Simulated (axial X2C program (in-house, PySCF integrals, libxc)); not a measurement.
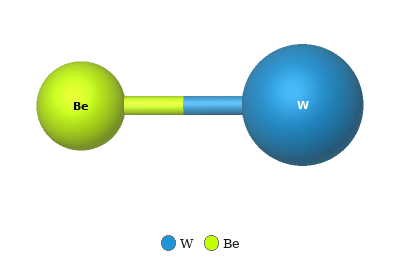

Fig. 1: The molecule at the reference distance of 2.335 Å.

Relativistic diatomic calculation, with input and output: WBe

- system: WBe, single determinant with Ω = 3.
- method: PBE0, two-component X2C with atomic mean-field Coulomb and Gaunt terms, W dyall-cv3z, Be dyall-cv3z (cores contracted) (axial X2C program (in-house, PySCF integrals, libxc))

The input:
```
{"zs": [74, 4], "q": 0, "bas": ["dyall-cv3z", "dyall-cv3z"], "levels": ["PBE0", "HF", "B3LYP"], "cc": true, "r0": 2.39, "thr": -1.0, "nmax": 90, "npts": 10, "nst": 2, "ntry": 6}
```

The line is the task of a batch: nuclear charges, charge, bases, the levels to run, a first guess of the distance and further settings. This report covers PBE0 with spin-orbit coupling. The log is that of the reference distance 2.335 Å.

Hardware: 1 thread of Arm Neoverse V2, 24 GiB of memory available, shared host.

The run was one of a batch that the task file lists, launched with:
```bash
python <driver script> task.json out
```

Log:
```
two-component X2C + atomic mean field  PBE0
basis functions 239  fitting functions 1141  grid points 5081
iter        total energy     max residual
   1     -16153.001355667     7.97e+01
   2     -16154.098866992     7.05e+01
   3     -16154.807615370     5.63e+01
   4     -16155.834934421     4.11e+01
   5     -16156.619140746     1.65e+01
   6     -16156.695710960     1.05e+01
   7     -16156.756291519     6.37e+00
   8     -16156.796654316     5.26e+00
   9     -16156.856292656     5.40e+00
  10     -16156.880424157     2.25e+00
  11     -16156.898581245     8.57e-01
  12     -16156.906720281     1.35e+00
  13     -16156.911450633     1.22e+00
  14     -16156.914091146     3.82e-01
  15     -16156.915053250     4.48e-01
  16     -16156.915563909     1.57e-01
  17     -16156.915831911     1.08e-01
  18     -16156.915978979     1.43e-01
  19     -16156.916098781     8.85e-02
  20     -16156.916186236     4.03e-02
  21     -16156.916228325     5.24e-02
  22     -16156.916245627     3.44e-02
  23     -16156.916251743     1.24e-02
  24     -16156.916254639     8.84e-03
  25     -16156.916256023     5.76e-03
  26     -16156.916256633     1.72e-03
  27     -16156.916256873     2.77e-03
  28     -16156.916257061     2.74e-03
  29     -16156.916257190     1.17e-03
  30     -16156.916257260     9.43e-04
  31     -16156.916257289     8.22e-04
  32     -16156.916257298     5.80e-04
  33     -16156.916257301     7.12e-04
  34     -16156.916257303     2.72e-04
  35     -16156.916257303     1.32e-04
  36     -16156.916257304     9.38e-05
  37     -16156.916257304     2.08e-04
  38     -16156.916257304     1.10e-04
  39     -16156.916257304     2.21e-05
  40     -16156.916257304     1.56e-05
converged
one-electron -22289.73116271  Coulomb 6411.09042328  exact exchange -81.53160703  xc functional -249.81853613  nuclear repulsion 67.08199333  atomic mean-field constant -14.00736804
```

The points of the curve:

| R (Å) | E (hartree) | dipole (D; origin at the first atom, positive when the second is positive) | highest filled (eV) | lowest empty (eV) |
| --- | --- | --- | --- | --- |
| 2.195 | −16156.913613 | −1.58 | −5.04 | −1.95 |
| 2.265 | −16156.915701 | −1.52 | −5.08 | −1.94 |
| 2.335 | −16156.916257 | −1.44 | −5.11 | −1.94 |
| 2.417 | −16156.915455 | −1.35 | −5.14 | −1.96 |
| 2.498 | −16156.913503 | −1.25 | −5.17 | −1.99 |

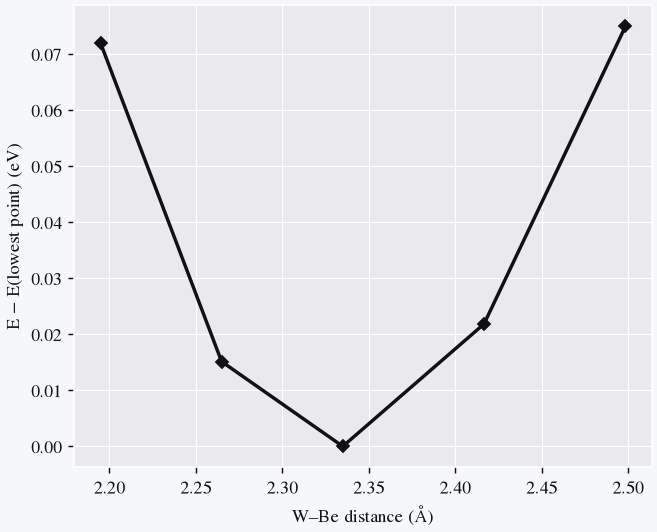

Fig. 2: Energy at 5 bond lengths, for one set of occupations held fixed; the line joins the points. A polynomial of degree 3 through 5 points gives rₑ = 2.330 Å, ωₑ = 455.6 cm⁻¹ and Bₑ = 0.3614 cm⁻¹. The minimum lies 1.39 eV below W + Be, each computed as one determinant at the same level.

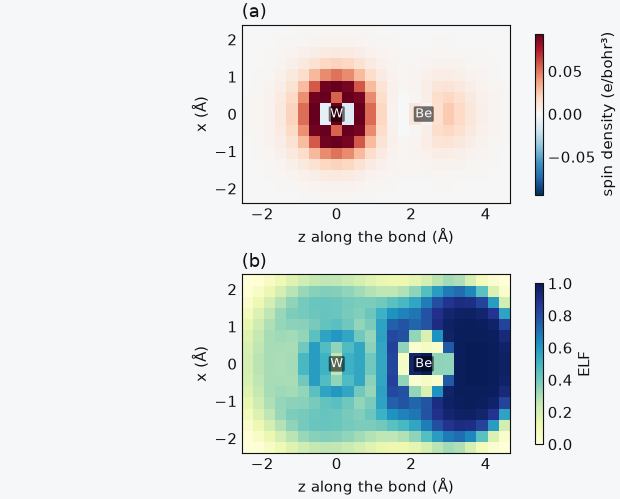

Fig. 3: (a) spin density; (b) electron localisation function, in a plane that holds the axis, at 2.33 Å, on points 0.3 Å apart (one half computed, the other mirrored); the structure near the nuclei is finer than these points.

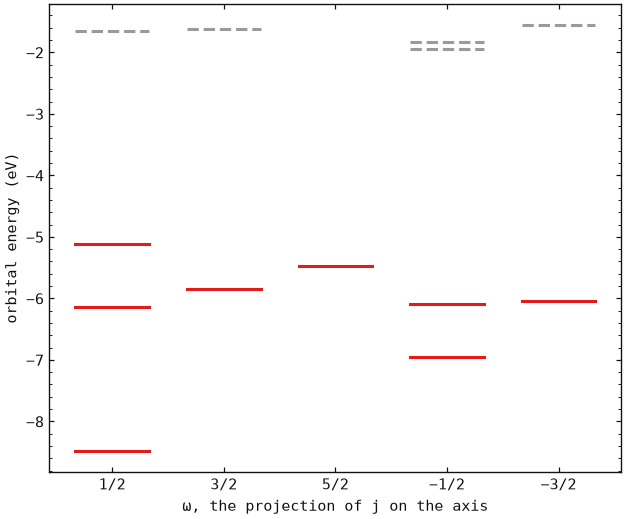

Fig. 4: Orbital energies near the frontier at 2.33 Å, filled (solid) and empty (dashed). The highest filled spinor (1/2; 37 % Be p, 23 % Be s) lies at −5.11 eV, the lowest empty one (−1/2; 42 % W p, 28 % Be p) at −1.94 eV.

Key numbers:

```tsv
quantity	value
outcome	converged
bond length rₑ	2.330 Å
ωₑ	455.6 cm⁻¹
energy at the minimum	−16156.91626 hartree
depth below the fragments	1.39 eV
wall time	20 s
peak memory	0.6 GiB
```

Remarks:

Caveats: 5 of the 10 points asked for were kept.
